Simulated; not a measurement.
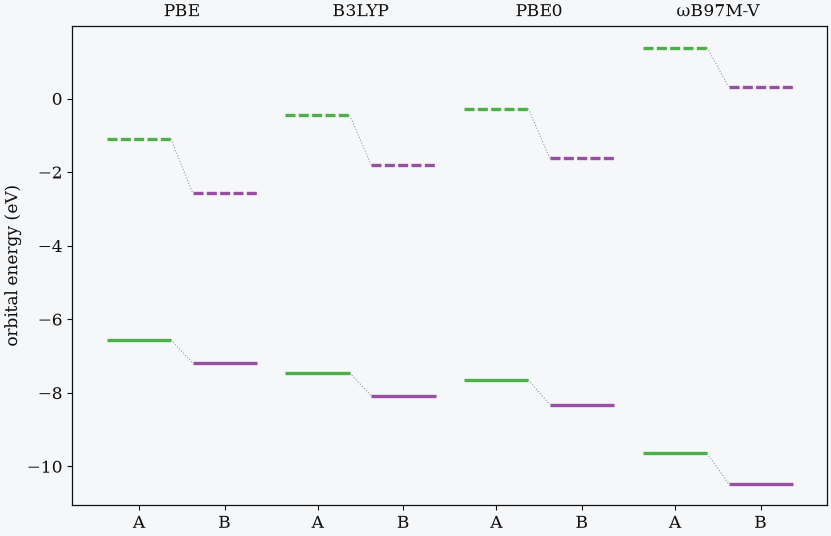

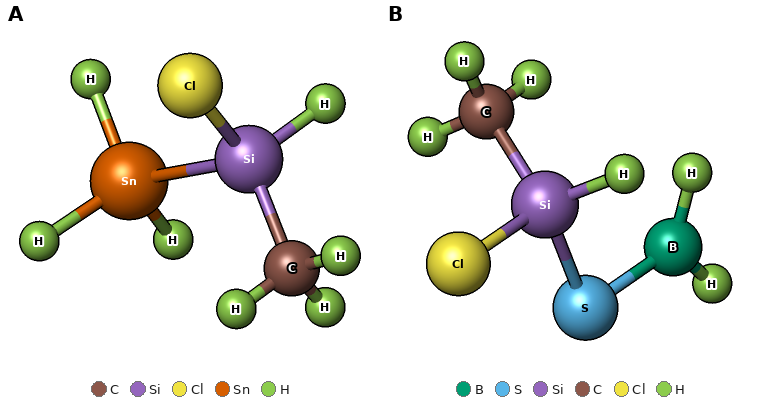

One change: A, CH₇ClSiSn (SMILES C[Si@H](Cl)[SnH3]), becomes B, CH₆BClSSi (SMILES BS[Si@@H](C)Cl). SnH₃ on Si is replaced by BH₂S (bound through S). HOMO (solid) and LUMO (dashed) computed in def2-TZVPP at PBE0-D4/def2-TZVP geometries, both minima by their frequencies, gas phase. Empty levels above zero depend strongly on the basis.

**What does the change do to HOMO and LUMO?**

PBE: the HOMO falls by 0.62 eV, the LUMO falls by 1.46 eV, and the separation goes from 5.46 to 4.62 eV. B3LYP: the HOMO falls by 0.62 eV, the LUMO falls by 1.34 eV, and the separation goes from 7.00 to 6.28 eV. PBE0: the HOMO falls by 0.67 eV, the LUMO falls by 1.35 eV, and the separation goes from 7.38 to 6.70 eV. ωB97M-V: the HOMO falls by 0.82 eV, the LUMO falls by 1.07 eV, and the separation goes from 11.03 to 10.79 eV.

**Do the functionals agree on the effect?**

They agree on the direction for both levels; the HOMO shift lies between −0.82 and −0.62 eV and the LUMO shift between −1.46 and −1.07 eV, while the separations themselves differ by up to 6.2 eV between functionals.

Note: core potentials past krypton; spin-orbit coupling is left out, and with Sn it can shift these values; one conformer of each flexible molecule.
